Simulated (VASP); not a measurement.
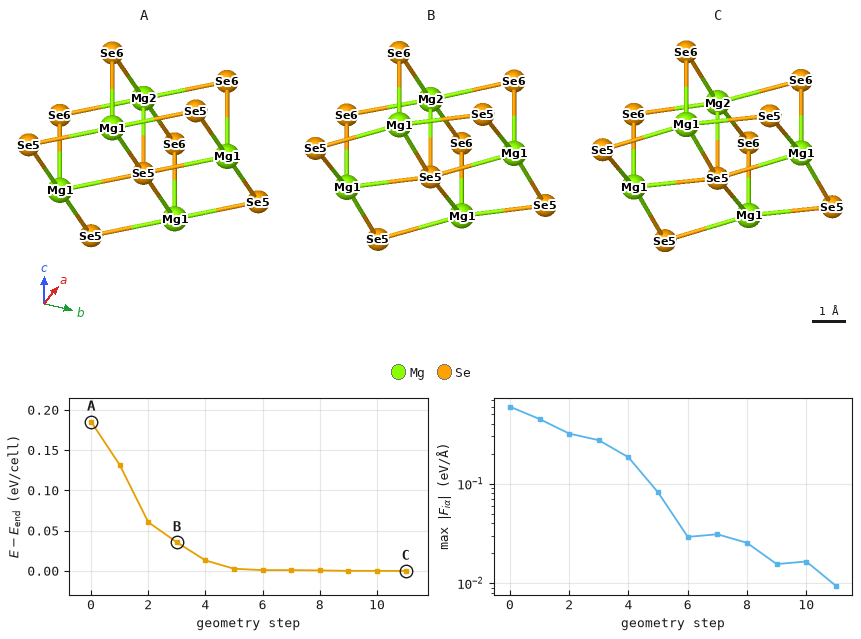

Frames of a relaxation of a slab of composition MgSe, marked on the history of the run. Style: ball-and-stick. Shown: the atoms within 4.2 Å of the atom that moves most (axes of the 2 × 2 repeat of the cell, outlined in the plane, without the vacuum), from a free direction.

The run lets the atoms move in a fixed cell.

Method: VASP, Kohn-Sham DFT of a periodic cell, PBE, VASP PAW PBE potentials, recommended.

The input:
```
SYSTEM = MgSe
ALGO = Normal
DIPOL = 0.5 0.5 0.500
EDIFF = 1E-7
EDIFFG = -0.01
ENCUT = 520
GGA = PE
IBRION = 2
IDIPOL = 3
ISIF = 2
ISMEAR = 0
KPAR = 2
LASPH = .True.
LCHARG = .False.
LDIPOL = .True.
LREAL = .False.
LWAVE = .False.
NELM = 120
NSW = 90
PREC = Accurate
SIGMA = 0.03
```

Run as
```bash
cat potpaw_PBE.64/Mg/POTCAR potpaw_PBE.64/Se/POTCAR > POTCAR
mpirun -np 2 vasp_std > vasp.out
```

### Describe the path.

After 11 geometry steps the energy has fallen by 0.186 eV per cell of the calculation. Largest force component: 0.6 eV/Å at the start, 0.0094 eV/Å at the end. The largest moves relative to the layer's centre, 0.18 Å, are those of Se5 and Se8. Se5 goes along the normal (−c). By element the largest moves are Se 0.18 Å, Mg 0.16 Å. The lattice vectors keep their values. Among the contacts that change: Mg1–Se6 2.725 → 2.641 Å, Mg2–Se5 2.725 → 2.750 Å, Mg1–Se5 2.725 → 2.742 Å, Mg2–Se6 2.725 → 2.732 Å. Bond angles that change, for instance: Mg1–Se5–Mg1 180.0° → 167.4°, Mg1–Se5–Mg2 90.0° → 83.7°. From step 0 to 3: Se atoms move most (0.13 Å), energy −0.150 eV per cell of the calculation. From step 3 to 11: Mg atoms move most (0.11 Å), energy −35.6 meV per cell of the calculation.

The PBE relaxation behind this (8 atoms in its input) took 9.9 min on 2 MPI ranks of Intel Xeon Platinum 8259CL (Skylake/Cascade Lake). The host was shared with other jobs.
